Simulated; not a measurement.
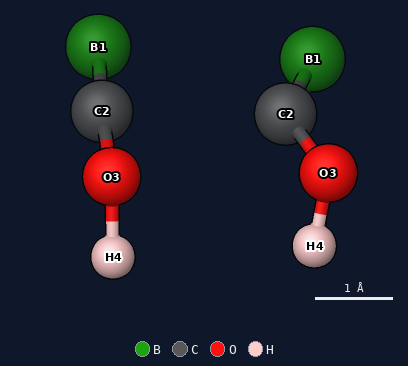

Two geometries of CHBO, drawn at one scale. One is the start of a relaxation, the other its converged end. A ball-and-stick model, seen from a free direction.

Computed with RKS PBE-D4/def2-SVP. (force threshold 0.03 eV/Å; at most 250 steps)

Question: Which of the two is the end point?

Answer: The right one is the relaxed one. Over 5 geometry steps the energy falls by 74.6 kJ/mol. The largest force component goes from 2 to 0.027 eV/Å. C2 moves most after the best rigid fit: 0.27 Å. Largest moves by element: C 0.27 Å, B 0.25 Å, O 0.20 Å, H 0.17 Å. Among the contacts that change: B1–C2 1.571 → 1.467 Å, O3–H4 1.069 → 0.989 Å, C2–O3 1.343 → 1.298 Å. Among the angles between lasting bonds that change: B1–C2–O3 171.9° → 139.1°, C2–O3–H4 118.7° → 111.0°. The run took 2.6 s on 2 threads of Intel Xeon Platinum 8488C (shared host).
